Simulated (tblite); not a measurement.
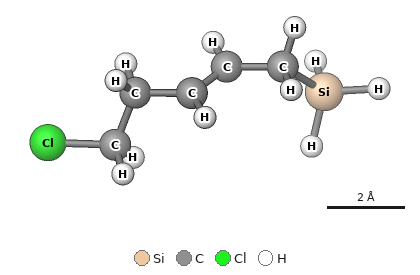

Fig. 1: The starting structure (ball-and-stick view, seen at a tilt). Bond lengths as drawn: C–C 1.35 to 1.52 Å, C–Cl 1.77 Å, C–H 1.08 to 1.10 Å, C–Si 1.89 Å and H–Si 1.48 to 1.49 Å.

Geometry relaxation of C₅H₁₁ClSi (part 1 of 4)

The run: geometry relaxation of C₅H₁₁ClSi. Method and program: GFN2-xTB geometry optimisation, gas phase (tblite 0.8.0).

It belongs to a series of runs on one base structure; here: constitutional isomer.

Input
```
{"job": {"kind": "relax", "xc": "GFN2-xTB", "basis": "xTB"}, "charge": 0, "multiplicity": 1}
Si     2.962000    -0.890900     0.281400
C      1.909100     0.639000    -0.060800
C      0.516800     0.358500    -0.516600
C     -0.592000     0.745500     0.145800
C     -1.997100     0.487500    -0.317900
C     -2.758300    -0.433600     0.621400
Cl    -4.420800    -0.678900     0.050000
H      2.362100    -1.698300     1.377000
H      4.329800    -0.491500     0.692400
H      3.047500    -1.726300    -0.938000
H      2.411600     1.233600    -0.821000
H      1.896900     1.243700     0.860100
H      0.395500    -0.147400    -1.467000
H     -0.485500     1.267800     1.097100
H     -1.990600     0.066700    -1.332200
H     -2.511400     1.457300    -0.386600
H     -2.274000    -1.412300     0.691800
H     -2.810600    -0.014300     1.631600
```

The first line tells a small driver script what to run in tblite; the rest is the geometry in Å.

Machine: 1 CPU thread, shared host.

Launched with:
```bash
OMP_NUM_THREADS=1 python <driver script> task.json out
```

Log
```
step      E/eV     max force
  0    -613.98200    1.385
  1    -614.01227    1.104
  2    -614.02767    0.213
  3    -614.03183    0.135
  4    -614.03473    0.128
  5    -614.03652    0.101
  6    -614.03808    0.101
  7    -614.03914    0.086
  8    -614.04008    0.069
  9    -614.04076    0.049
 10    -614.04125    0.050
 11    -614.04170    0.047
 12    -614.04223    0.060
 13    -614.04278    0.075
 14    -614.04320    0.061
 15    -614.04347    0.034
 16    -614.04373    0.039
 17    -614.04404    0.042
 18    -614.04436    0.054
 19    -614.04465    0.045
 20    -614.04495    0.048
 21    -614.04535    0.069
 22    -614.04590    0.073
 23    -614.04651    0.063
 24    -614.04708    0.054
 25    -614.04766    0.058
 26    -614.04835    0.091
 27    -614.04910    0.087
 28    -614.04977    0.058
 29    -614.05031    0.065
 30    -614.05080    0.063
 31    -614.05126    0.063
 32    -614.05157    0.037
 33    -614.05175    0.031
 34    -614.05189    0.029
 35    -614.05207    0.043
 36    -614.05226    0.038
 37    -614.05240    0.026
 38    -614.05249    0.022
 39    -614.05257    0.022
 40    -614.05266    0.026
 41    -614.05278    0.030
 42    -614.05289    0.025
 43    -614.05299    0.023
 44    -614.05310    0.029
 45    -614.05322    0.025
 46    -614.05333    0.024
 47    -614.05345    0.028
 48    -614.05355    0.022
 49    -614.05364    0.023
 50    -614.05373    0.020
 51    -614.05380    0.020
 52    -614.05388    0.022
 53    -614.05394    0.019
 54    -614.05399    0.017
 55    -614.05403    0.018
 56    -614.05407    0.018
 57    -614.05413    0.022
 58    -614.05419    0.021
 59    -614.05423    0.018
 60    -614.05428    0.015
 61    -614.05433    0.020
 62    -614.05439    0.017
 63    -614.05442    0.014
 64    -614.05444    0.013
 65    -614.05446    0.015
 66    -614.05449    0.021
 67    -614.05454    0.020
 68    -614.05459    0.015
 69    -614.05463    0.014
 70    -614.05466    0.014
 71    -614.05470    0.019
 72    -614.05475    0.017
 73    -614.05479    0.014
 74    -614.05483    0.016
 75    -614.05486    0.015
 76    -614.05490    0.017
 77    -614.05495    0.017
 78    -614.05500    0.018
 79    -614.05505    0.019
 80    -614.05511    0.021
 81    -614.05518    0.017
 82    -614.05522    0.014
 83    -614.05525    0.011
 84    -614.05526    0.010
 85    -614.05528    0.008
```

Trajectory as extended XYZ (Å, eV, eV/Å), 45 of the 86 frames kept, from step=0 to step=85
```
18
Properties=species:S:1:pos:R:3:forces:R:3 step=0 energy=-613.98200
Si    2.9620   -0.8909    0.2814    0.3240  -0.8160   0.1750
C     1.9091    0.6390   -0.0608   -0.2800   0.3630   0.2390
C     0.5168    0.3585   -0.5166   -1.0840   0.4990   0.7030
C    -0.5920    0.7455    0.1458    1.0770  -0.4890  -0.3330
C    -1.9971    0.4875   -0.3179    0.1340   0.3760  -0.3940
C    -2.7583   -0.4336    0.6214    0.3420  -0.0120   0.3210
Cl   -4.4208   -0.6789    0.0500   -0.0860  -0.0400  -0.0060
H     2.3621   -1.6983    1.3770    0.1100   0.2410  -0.2940
H     4.3298   -0.4915    0.6924   -0.3210  -0.0120  -0.1170
H     3.0475   -1.7263   -0.9380   -0.0230   0.1740   0.2190
H     2.4116    1.2336   -0.8210    0.0590   0.0860  -0.1220
H     1.8969    1.2437    0.8601   -0.1410  -0.0780  -0.2890
H     0.3955   -0.1474   -1.4670    0.1500  -0.0150   0.0700
H    -0.4855    1.2678    1.0971   -0.0870  -0.1390  -0.2310
H    -1.9906    0.0667   -1.3322    0.0540  -0.0420   0.2130
H    -2.5114    1.4573   -0.3866   -0.0490  -0.1690   0.1030
H    -2.2740   -1.4123    0.6918   -0.0940   0.0390  -0.1300
H    -2.8106   -0.0143    1.6316   -0.0850   0.0360  -0.1270
18
Properties=species:S:1:pos:R:3:forces:R:3 step=2 energy=-614.02767
Si    2.9686   -0.9091    0.2851   -0.0250  -0.0930   0.0010
C     1.9021    0.6451   -0.0566    0.0430  -0.1140  -0.0710
C     0.5068    0.3652   -0.5098    0.0650   0.0760   0.0230
C    -0.5826    0.7386    0.1467   -0.0790  -0.1220  -0.0110
C    -1.9917    0.4953   -0.3250    0.1000   0.0040   0.0790
C    -2.7494   -0.4324    0.6269    0.1500   0.1200  -0.0930
Cl   -4.4223   -0.6798    0.0502    0.0590  -0.0110   0.0420
H     2.3647   -1.6926    1.3700    0.0040   0.0530  -0.0710
H     4.3217   -0.4918    0.6893   -0.1560   0.0050  -0.0650
H     3.0470   -1.7223   -0.9329   -0.0040   0.0300   0.0430
H     2.4123    1.2353   -0.8236   -0.0440  -0.0230   0.0070
H     1.8931    1.2431    0.8543   -0.1210   0.0960  -0.0050
H     0.3995   -0.1465   -1.4626    0.1120   0.0360   0.1330
H    -0.4876    1.2636    1.0903   -0.0460  -0.0450  -0.0280
H    -1.9891    0.0651   -1.3277    0.0600  -0.0700   0.0210
H    -2.5129    1.4540   -0.3838   -0.0640   0.0060   0.0630
H    -2.2761   -1.4119    0.6883   -0.0080  -0.0330  -0.0920
H    -2.8128   -0.0128    1.6294   -0.0450   0.0870   0.0230
18
Properties=species:S:1:pos:R:3:forces:R:3 step=4 energy=-614.03473
Si    2.9677   -0.9155    0.2853   -0.0870   0.0820  -0.0450
C     1.9031    0.6416   -0.0574    0.0450   0.0080   0.0510
C     0.5091    0.3691   -0.5083   -0.0180   0.0120   0.0650
C    -0.5841    0.7328    0.1481    0.1110  -0.0240  -0.0270
C    -1.9873    0.4969   -0.3244   -0.0400  -0.0100  -0.0230
C    -2.7415   -0.4276    0.6251   -0.0210  -0.0190   0.0280
Cl   -4.4190   -0.6803    0.0524    0.0780   0.0090   0.0290
H     2.3647   -1.6897    1.3660   -0.0560  -0.0350   0.0360
H     4.3129   -0.4913    0.6856   -0.0450   0.0270  -0.0300
H     3.0467   -1.7207   -0.9306   -0.0020  -0.0400  -0.0480
H     2.4103    1.2343   -0.8240   -0.0160  -0.0380   0.0000
H     1.8865    1.2470    0.8518   -0.0620   0.0270  -0.0430
H     0.4059   -0.1448   -1.4558    0.0740  -0.0180  -0.0030
H    -0.4904    1.2604    1.0878   -0.0330  -0.0140   0.0580
H    -1.9857    0.0616   -1.3254    0.0540  -0.0330   0.0110
H    -2.5158    1.4534   -0.3801   -0.0040  -0.0080   0.0330
H    -2.2768   -1.4127    0.6829    0.0130   0.0270  -0.0580
H    -2.8151   -0.0083    1.6292    0.0100   0.0490  -0.0320
18
Properties=species:S:1:pos:R:3:forces:R:3 step=6 energy=-614.03808
Si    2.9619   -0.9152    0.2829   -0.0460   0.0000  -0.0060
C     1.9053    0.6407   -0.0551   -0.0500   0.0840   0.0250
C     0.5121    0.3708   -0.5054    0.0050  -0.0600  -0.0010
C    -0.5817    0.7292    0.1493   -0.0020   0.0570   0.0250
C    -1.9859    0.4971   -0.3250    0.0110  -0.0140  -0.0050
C    -2.7379   -0.4257    0.6254   -0.0380  -0.0340   0.0210
Cl   -4.4127   -0.6801    0.0554   -0.0040   0.0050  -0.0040
H     2.3611   -1.6900    1.3656   -0.0540  -0.0300   0.0210
H     4.3046   -0.4892    0.6814   -0.0020   0.0320  -0.0160
H     3.0463   -1.7222   -0.9322   -0.0150  -0.0310  -0.0420
H     2.4084    1.2313   -0.8245    0.0200  -0.0140  -0.0160
H     1.8788    1.2515    0.8483    0.0000   0.0360   0.0170
H     0.4146   -0.1448   -1.4515    0.0400  -0.0280  -0.0410
H    -0.4942    1.2571    1.0897   -0.0090  -0.0170   0.0570
H    -1.9802    0.0574   -1.3235    0.0270  -0.0050  -0.0100
H    -2.5176    1.4525   -0.3759    0.0320  -0.0150  -0.0060
H    -2.2761   -1.4117    0.6762    0.0410   0.0190  -0.0020
H    -2.8156   -0.0025    1.6273    0.0450   0.0180  -0.0150
18
Properties=species:S:1:pos:R:3:forces:R:3 step=8 energy=-614.04008
Si    2.9551   -0.9150    0.2810    0.0000  -0.0510   0.0210
C     1.9040    0.6446   -0.0526   -0.0370   0.0210  -0.0110
C     0.5134    0.3685   -0.5032   -0.0150  -0.0170  -0.0180
C    -0.5800    0.7299    0.1508   -0.0510   0.0170   0.0170
C    -1.9843    0.4960   -0.3251    0.0290  -0.0100   0.0110
C    -2.7376   -0.4261    0.6262    0.0260   0.0080  -0.0220
Cl   -4.4092   -0.6797    0.0569   -0.0550  -0.0040  -0.0170
H     2.3552   -1.6921    1.3665   -0.0330  -0.0010  -0.0240
H     4.2990   -0.4858    0.6776   -0.0210   0.0160  -0.0170
H     3.0448   -1.7249   -0.9357   -0.0310   0.0090   0.0090
H     2.4084    1.2286   -0.8257    0.0190   0.0120  -0.0110
H     1.8740    1.2573    0.8477    0.0230   0.0510   0.0410
H     0.4227   -0.1466   -1.4513    0.0060  -0.0110  -0.0050
H    -0.4970    1.2540    1.0948    0.0130  -0.0230   0.0150
H    -1.9750    0.0544   -1.3230    0.0110   0.0120  -0.0040
H    -2.5166    1.4510   -0.3739    0.0350  -0.0130  -0.0330
H    -2.2728   -1.4100    0.6721    0.0370  -0.0060   0.0370
H    -2.8129    0.0023    1.6254    0.0440  -0.0090   0.0090
18
Properties=species:S:1:pos:R:3:forces:R:3 step=10 energy=-614.04125
Si    2.9507   -0.9169    0.2809   -0.0050   0.0020   0.0100
C     1.9016    0.6482   -0.0512    0.0210  -0.0250   0.0040
C     0.5125    0.3666   -0.5023   -0.0020   0.0410   0.0020
C    -0.5805    0.7310    0.1521   -0.0010  -0.0360  -0.0030
C    -1.9824    0.4947   -0.3250   -0.0030  -0.0030  -0.0060
C    -2.7364   -0.4264    0.6258    0.0230   0.0050  -0.0150
Cl   -4.4101   -0.6796    0.0569   -0.0110  -0.0030   0.0020
H     2.3494   -1.6938    1.3658   -0.0280   0.0000  -0.0270
H     4.2945   -0.4828    0.6743   -0.0270   0.0010  -0.0130
H     3.0419   -1.7262   -0.9374   -0.0370   0.0210   0.0260
H     2.4094    1.2276   -0.8268   -0.0080   0.0070   0.0170
H     1.8727    1.2636    0.8493    0.0220   0.0170  -0.0090
H     0.4276   -0.1485   -1.4518   -0.0200   0.0070   0.0270
H    -0.4978    1.2508    1.0989    0.0180  -0.0190  -0.0110
H    -1.9711    0.0534   -1.3229    0.0090   0.0080  -0.0050
H    -2.5138    1.4494   -0.3749    0.0130   0.0050  -0.0370
H    -2.2685   -1.4092    0.6721    0.0110  -0.0060   0.0370
H    -2.8083    0.0044    1.6246    0.0260  -0.0230   0.0020
18
Properties=species:S:1:pos:R:3:forces:R:3 step=12 energy=-614.04223
Si    2.9467   -0.9184    0.2818   -0.0250   0.0470  -0.0030
C     1.9008    0.6499   -0.0496    0.0300  -0.0020   0.0150
C     0.5121    0.3679   -0.5017    0.0250   0.0330   0.0140
C    -0.5812    0.7295    0.1534    0.0420  -0.0310  -0.0030
C    -1.9809    0.4935   -0.3257   -0.0140   0.0010  -0.0230
C    -2.7340   -0.4266    0.6246   -0.0180  -0.0180   0.0130
Cl   -4.4116   -0.6797    0.0571    0.0540   0.0000   0.0270
H     2.3421   -1.6953    1.3630   -0.0300  -0.0110  -0.0050
H     4.2890   -0.4802    0.6707   -0.0030  -0.0040   0.0020
H     3.0364   -1.7255   -0.9367   -0.0350   0.0080   0.0090
H     2.4097    1.2274   -0.8265   -0.0130  -0.0030   0.0230
H     1.8736    1.2697    0.8497    0.0160  -0.0220  -0.0410
H     0.4298   -0.1495   -1.4501   -0.0280   0.0180   0.0220
H    -0.4970    1.2466    1.1014    0.0070  -0.0090  -0.0080
H    -1.9672    0.0533   -1.3235    0.0080  -0.0090  -0.0190
H    -2.5103    1.4485   -0.3788   -0.0070   0.0170  -0.0240
H    -2.2642   -1.4090    0.6753   -0.0120   0.0010   0.0100
H    -2.8024    0.0041    1.6240    0.0030  -0.0150  -0.0080
18
Properties=species:S:1:pos:R:3:forces:R:3 step=14 energy=-614.04320
Si    2.9407   -0.9177    0.2829   -0.0130   0.0200   0.0030
C     1.9016    0.6516   -0.0473    0.0020   0.0280  -0.0070
C     0.5138    0.3712   -0.5005    0.0170  -0.0120   0.0070
C    -0.5803    0.7260    0.1552    0.0190   0.0090   0.0050
C    -1.9795    0.4921   -0.3276    0.0080  -0.0020  -0.0150
C    -2.7318   -0.4276    0.6237   -0.0060  -0.0080   0.0160
Cl   -4.4098   -0.6800    0.0592    0.0520  -0.0080   0.0300
H     2.3321   -1.6974    1.3594   -0.0240  -0.0070   0.0050
H     4.2825   -0.4775    0.6668    0.0190  -0.0100   0.0180
H     3.0277   -1.7241   -0.9353   -0.0320   0.0000  -0.0080
H     2.4095    1.2272   -0.8249    0.0140   0.0090  -0.0070
H     1.8756    1.2756    0.8480    0.0100  -0.0210  -0.0060
H     0.4306   -0.1491   -1.4467   -0.0150   0.0210  -0.0080
H    -0.4958    1.2412    1.1036   -0.0060   0.0030   0.0080
H    -1.9624    0.0523   -1.3255    0.0010  -0.0210  -0.0170
H    -2.5069    1.4485   -0.3848   -0.0080  -0.0020  -0.0070
H    -2.2602   -1.4089    0.6791   -0.0200  -0.0060  -0.0200
H    -2.7959    0.0030    1.6231   -0.0160   0.0060   0.0020
18
Properties=species:S:1:pos:R:3:forces:R:3 step=15 energy=-614.04347
Si    2.9387   -0.9169    0.2832    0.0010  -0.0040   0.0070
C     1.9020    0.6526   -0.0469   -0.0040   0.0230  -0.0170
C     0.5147    0.3719   -0.5000    0.0030  -0.0180   0.0010
C    -0.5797    0.7251    0.1557   -0.0020   0.0200   0.0040
C    -1.9789    0.4917   -0.3285    0.0160  -0.0050  -0.0050
C    -2.7313   -0.4279    0.6238    0.0160   0.0060   0.0080
Cl   -4.4079   -0.6803    0.0606    0.0230  -0.0120   0.0200
H     2.3287   -1.6981    1.3585   -0.0190   0.0010   0.0020
H     4.2811   -0.4771    0.6661    0.0160  -0.0140   0.0200
H     3.0245   -1.7237   -0.9351   -0.0310   0.0020  -0.0070
H     2.4097    1.2273   -0.8245    0.0220   0.0170  -0.0190
H     1.8764    1.2767    0.8473    0.0070  -0.0080   0.0150
H     0.4304   -0.1484   -1.4458   -0.0080   0.0190  -0.0170
H    -0.4955    1.2398    1.1043   -0.0090   0.0050   0.0110
H    -1.9610    0.0515   -1.3264   -0.0010  -0.0190  -0.0070
H    -2.5063    1.4485   -0.3866   -0.0020  -0.0150  -0.0030
H    -2.2597   -1.4090    0.6797   -0.0140  -0.0100  -0.0210
H    -2.7945    0.0028    1.6229   -0.0160   0.0110   0.0080
18
Properties=species:S:1:pos:R:3:forces:R:3 step=17 energy=-614.04404
Si    2.9353   -0.9157    0.2843    0.0190  -0.0290   0.0060
C     1.9029    0.6555   -0.0473    0.0060  -0.0040  -0.0180
C     0.5163    0.3725   -0.4990   -0.0140   0.0030  -0.0110
C    -0.5784    0.7247    0.1566   -0.0220   0.0210  -0.0040
C    -1.9770    0.4905   -0.3303    0.0130  -0.0100   0.0140
C    -2.7292   -0.4282    0.6244    0.0380   0.0170  -0.0070
Cl   -4.4034   -0.6817    0.0642   -0.0370  -0.0150  -0.0030
H     2.3214   -1.6993    1.3569   -0.0070   0.0170  -0.0070
H     4.2796   -0.4774    0.6664   -0.0030  -0.0250   0.0180
H     3.0165   -1.7227   -0.9349   -0.0250   0.0080   0.0010
H     2.4115    1.2288   -0.8251    0.0180   0.0200  -0.0200
H     1.8784    1.2781    0.8471    0.0010   0.0120   0.0270
H     0.4294   -0.1459   -1.4454    0.0060   0.0150  -0.0210
H    -0.4958    1.2377    1.1064   -0.0110   0.0070   0.0070
H    -1.9586    0.0489   -1.3284    0.0020  -0.0110   0.0200
H    -2.5051    1.4474   -0.3902    0.0070  -0.0280   0.0000
H    -2.2595   -1.4100    0.6795    0.0070  -0.0110  -0.0110
H    -2.7930    0.0032    1.6232    0.0010   0.0140   0.0090
18
Properties=species:S:1:pos:R:3:forces:R:3 step=19 energy=-614.04465
Si    2.9322   -0.9158    0.2858    0.0060  -0.0080  -0.0080
C     1.9044    0.6592   -0.0484    0.0160  -0.0160   0.0020
C     0.5173    0.3738   -0.4984    0.0010   0.0390  -0.0160
C    -0.5775    0.7256    0.1575    0.0030   0.0060  -0.0100
C    -1.9740    0.4884   -0.3319   -0.0060  -0.0090   0.0170
C    -2.7247   -0.4280    0.6251   -0.0060  -0.0080  -0.0020
Cl   -4.4004   -0.6843    0.0685   -0.0430  -0.0070  -0.0120
H     2.3116   -1.6996    1.3546    0.0000   0.0230  -0.0020
H     4.2775   -0.4796    0.6680   -0.0110  -0.0360   0.0170
H     3.0048   -1.7210   -0.9348   -0.0110   0.0030  -0.0010
H     2.4148    1.2319   -0.8268   -0.0050   0.0020   0.0070
H     1.8810    1.2804    0.8481   -0.0040   0.0050  -0.0080
H     0.4286   -0.1417   -1.4465    0.0160   0.0170  -0.0100
H    -0.4967    1.2354    1.1093   -0.0100   0.0070  -0.0050
H    -1.9553    0.0448   -1.3294    0.0100  -0.0120   0.0320
H    -2.5031    1.4441   -0.3948   -0.0020  -0.0150   0.0010
H    -2.2586   -1.4117    0.6787    0.0240   0.0030   0.0040
H    -2.7906    0.0044    1.6238    0.0210   0.0050  -0.0060
18
Properties=species:S:1:pos:R:3:forces:R:3 step=21 energy=-614.04535
Si    2.9289   -0.9167    0.2870   -0.0250   0.0230  -0.0190
C     1.9070    0.6624   -0.0494   -0.0020   0.0080   0.0150
C     0.5187    0.3785   -0.4992    0.0200   0.0400  -0.0100
C    -0.5763    0.7273    0.1580    0.0260  -0.0090  -0.0020
C    -1.9711    0.4854   -0.3323   -0.0170  -0.0020   0.0010
C    -2.7205   -0.4288    0.6259   -0.0590  -0.0340   0.0090
Cl   -4.4004   -0.6878    0.0724    0.0110   0.0070   0.0020
H     2.3005   -1.6981    1.3519    0.0010   0.0160   0.0140
H     4.2743   -0.4852    0.6712    0.0010  -0.0390   0.0170
H     2.9907   -1.7189   -0.9349    0.0050  -0.0120  -0.0160
H     2.4181    1.2354   -0.8282   -0.0130  -0.0150   0.0280
H     1.8837    1.2836    0.8484   -0.0020  -0.0100  -0.0380
H     0.4293   -0.1355   -1.4486    0.0200   0.0250   0.0010
H    -0.4987    1.2335    1.1121   -0.0010   0.0090  -0.0160
H    -1.9506    0.0391   -1.3279    0.0150  -0.0210   0.0110
H    -2.5011    1.4393   -0.3999   -0.0200   0.0110   0.0050
H    -2.2554   -1.4132    0.6784    0.0190   0.0160   0.0170
H    -2.7860    0.0061    1.6239    0.0210  -0.0120  -0.0160
18
Properties=species:S:1:pos:R:3:forces:R:3 step=23 energy=-614.04651
Si    2.9216   -0.9171    0.2873   -0.0420   0.0210  -0.0190
C     1.9114    0.6681   -0.0506   -0.0320   0.0370   0.0080
C     0.5227    0.3897   -0.5019    0.0010   0.0040   0.0050
C    -0.5734    0.7295    0.1584    0.0000  -0.0220   0.0090
C    -1.9671    0.4799   -0.3324   -0.0150   0.0060  -0.0220
C    -2.7170   -0.4320    0.6273   -0.0380  -0.0190   0.0050
Cl   -4.4002   -0.6934    0.0790    0.0590   0.0170   0.0140
H     2.2818   -1.6935    1.3484    0.0000   0.0100   0.0260
H     4.2687   -0.4988    0.6784    0.0060  -0.0410   0.0070
H     2.9671   -1.7164   -0.9365    0.0270  -0.0210  -0.0240
H     2.4230    1.2405   -0.8286    0.0100  -0.0130   0.0190
H     1.8879    1.2888    0.8466    0.0040   0.0030  -0.0160
H     0.4326   -0.1222   -1.4525    0.0220   0.0330  -0.0020
H    -0.5022    1.2312    1.1155    0.0210   0.0090  -0.0210
H    -1.9413    0.0273   -1.3241    0.0090  -0.0220  -0.0230
H    -2.4995    1.4315   -0.4079   -0.0270   0.0210   0.0050
H    -2.2484   -1.4149    0.6789   -0.0030   0.0110   0.0320
H    -2.7767    0.0083    1.6231   -0.0010  -0.0330  -0.0040
18
Properties=species:S:1:pos:R:3:forces:R:3 step=25 energy=-614.04766
Si    2.9120   -0.9163    0.2861   -0.0190  -0.0160  -0.0050
C     1.9140    0.6754   -0.0516   -0.0230   0.0220  -0.0030
C     0.5263    0.4012   -0.5044   -0.0330  -0.0220   0.0090
C    -0.5712    0.7302    0.1590   -0.0420  -0.0110   0.0000
C    -1.9644    0.4747   -0.3335   -0.0030   0.0000  -0.0190
C    -2.7152   -0.4359    0.6286    0.0530   0.0240  -0.0060
Cl   -4.3966   -0.6977    0.0862    0.0260   0.0090   0.0020
H     2.2641   -1.6878    1.3469    0.0010   0.0140   0.0160
H     4.2634   -0.5158    0.6861   -0.0200  -0.0400  -0.0140
H     2.9463   -1.7153   -0.9396    0.0360  -0.0090  -0.0050
H     2.4287    1.2448   -0.8278    0.0310   0.0080  -0.0100
H     1.8921    1.2944    0.8444    0.0040   0.0380   0.0380
H     0.4377   -0.1067   -1.4567    0.0150   0.0250  -0.0190
H    -0.5042    1.2300    1.1172    0.0300   0.0060  -0.0110
H    -1.9318    0.0141   -1.3215   -0.0080   0.0000  -0.0280
H    -2.5000    1.4249   -0.4150   -0.0110  -0.0060  -0.0030
H    -2.2418   -1.4161    0.6816   -0.0150  -0.0120   0.0340
H    -2.7680    0.0081    1.6224   -0.0220  -0.0300   0.0250
```

Timing: the GFN2-xTB geometry optimisation behind this (18 atoms in its input) took 1.1 s of wall time on one thread of Arm Neoverse N1, with a peak memory of 0.18 GiB. The machine was shared with other jobs, which can slow a run.
